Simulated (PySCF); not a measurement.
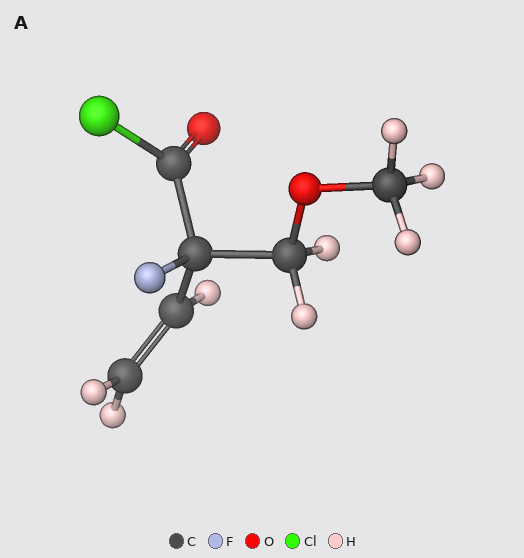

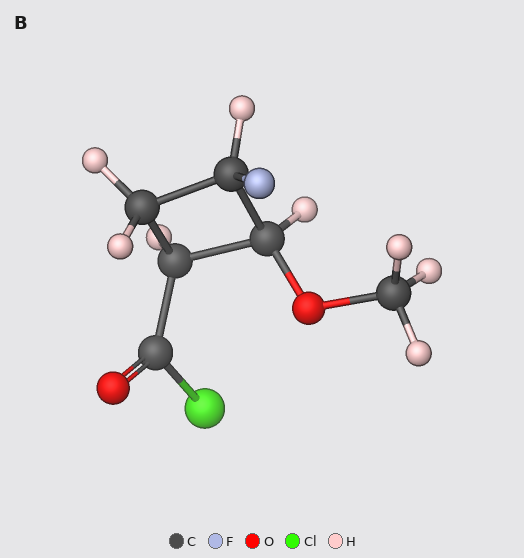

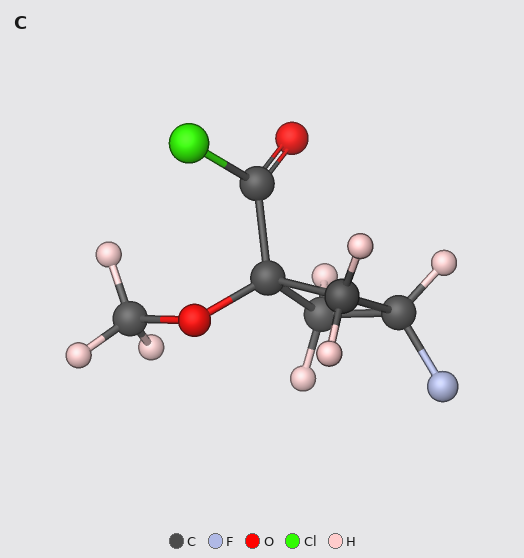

3 stationary structures of one formula. Geometries: GFN2-xTB. Electronic energies: PBE0/pcSseg-1 (PySCF 2.14.0), without zero-point energy. No frequency run is at hand to confirm each as a minimum. Each is one conformer, not always the lowest.

Question: Are they conformers, stereoisomers or constitutional isomers?

Answer: They are constitutional isomers of C6H8ClFO2: A `C=C[C@@](F)(COC)C(=O)Cl`, B `CO[C@@H]1[C@H](F)C[C@@H]1C(=O)Cl`, C `CO[C@]1(C(=O)Cl)C[C@H](F)C1`.

Question: Which structure is the most stable?

Answer: C is lowest; B lies 0.101 eV above it, A lies 0.342 eV above it.

Timing: 3 timed runs behind this (PBE0/pcSseg-1 NMR shielding; inputs of 18 atoms) took 2.3 to 3.4 min of wall time each, on one thread (processor not recorded).
